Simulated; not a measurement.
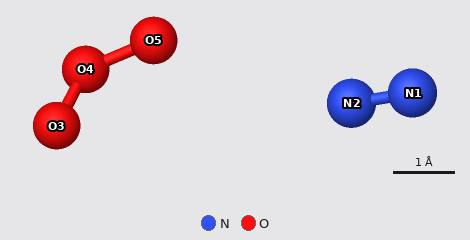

Figure 1. The input geometry (ball-and-stick view, seen at a tilt; atoms are numbered from 1 in the order of the input).

# Single-point calculation, with input and output: N₂O₃

System: N₂O₃, SMILES N#N.O=[O+][O-].
Method: CAM-B3LYP/pcseg-1, RKS, dispersion D4.

### Log
```
Functional definition: CAM-B3LYP
  name "CAM-B3LYP"
  parameter alpha = 0.19
  parameter beta = 0.46
  parameter omega = 0.33/bohr
  parameter ac = 0.81
  exchange = (1 - alpha - beta)*b88_x + beta*b88_x_sr(omega) + alpha*exact_x + beta*exact_x_lr(omega)
  correlation = (1 - ac)*vwn5_c + ac*lyp_c
663 factors; integrals over basis functions are off by at most 9.4e-4 eV
150 factors; integrals over basis functions are off by at most 1.7e-5 eV
mean field evaluation 1: about -9104.5103 eV, gradient 5.2e1 eV
mean field evaluation 2: about -9098.1500 eV, gradient 8.5e1 eV
mean field evaluation 4: about -9108.9282 eV, gradient 2.9e0 eV
mean field evaluation 8: about -9109.1570 eV, gradient 9.1e-1 eV
mean field evaluation 16: about -9109.1586 eV, gradient 6.8e-5 eV
mean field -9109.15862703 eV, -334.7554051338 hartree, gradient 7.0e-5 eV, S^2 0.000000; 0 other end points of the search recorded, 0 dependent functions left out
reference -9109.15872382 eV, -334.7554086909 hartree; 19, 19 occupied and 51, 51 virtual orbitals, 663 factors
Total energy: -9109.19275836 eV, -334.7566594371 hartree
```

This output came from the following input.

### Input file
```yaml
basis:
  gaussian:
    orbitals: pcseg-1.json
crystal:
  periodic: [false, false, false]
  atoms:
    - symbol: "N"
      position_ang: [1.214280, -0.348810, -1.982530]
    - symbol: "N"
      position_ang: [0.385830, 0.060760, -1.391770]
    - symbol: O
      position_ang: [-2.041150, -0.380010, 2.999710]
    - symbol: O
      position_ang: [-1.352610, 0.608460, 2.671380]
    - symbol: O
      position_ang: [-0.272710, 0.431590, 2.060730]
hamiltonian:
  xc: {name: CAM-B3LYP}
  dispersion: d4
```

Run as:
```bash
dft run input.yaml --threads 1 --pin off --max-ram 2610MiB --events-out events.jsonl --progress --plain --runs-dir runs
```

### Key numbers

```csv
quantity,value
outcome,converged
total energy,−334.756659 hartree
SCF energy,−334.755409 hartree
dispersion energy,−0.001251 hartree
basis functions,70
SCF solution under orbital rotations,stable
hardware,"1 thread of Intel Xeon @ 2.50GHz (Skylake/Cascade Lake), 189 GiB of memory available, shared host"
wall time,4.8 s
peak memory,0.12 GiB
```
